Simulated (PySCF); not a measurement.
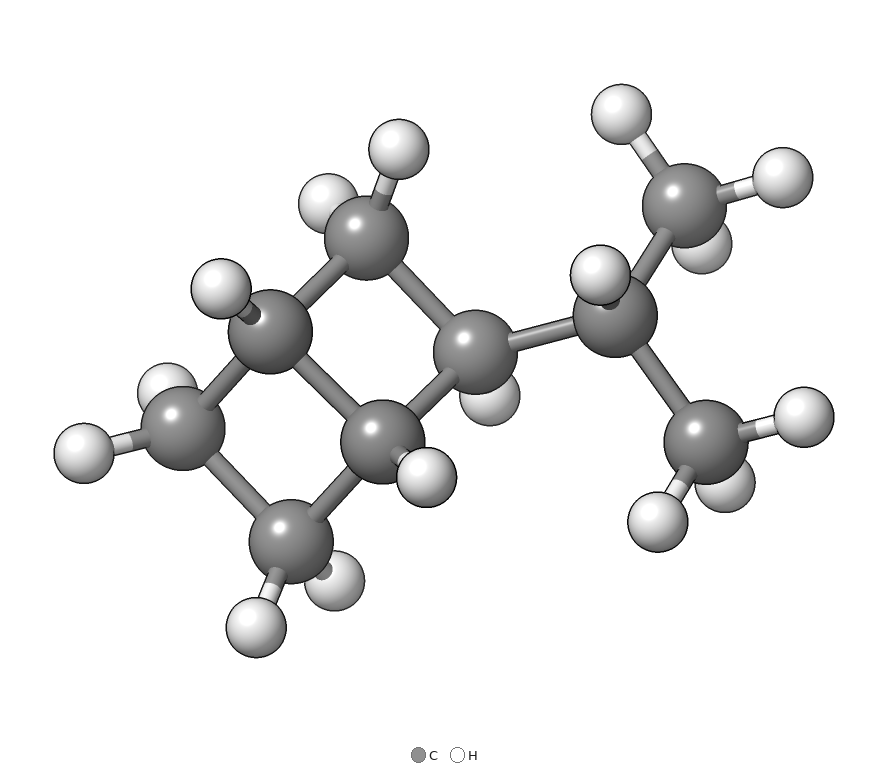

The computed structure is the end point of a GFN2-xTB optimisation. No frequency run is at hand to confirm it as a minimum. Method: PBE0/pcSseg-1, gas phase (PySCF 2.14.0).

Computed properties:

The species is C9H16 (`CC(C)[C@@H]1C[C@H]2CC[C@H]21`).
- dipole moment: 0.16 D
- HOMO energy (Kohn–Sham orbital): −7.61 eV
- LUMO energy (Kohn–Sham orbital): 1.47 eV
- HOMO–LUMO gap: 9.07 eV

Cost: the PBE0/pcSseg-1 NMR shielding run behind this (25 atoms in its input) took 46 s of wall time on one thread (processor not recorded).
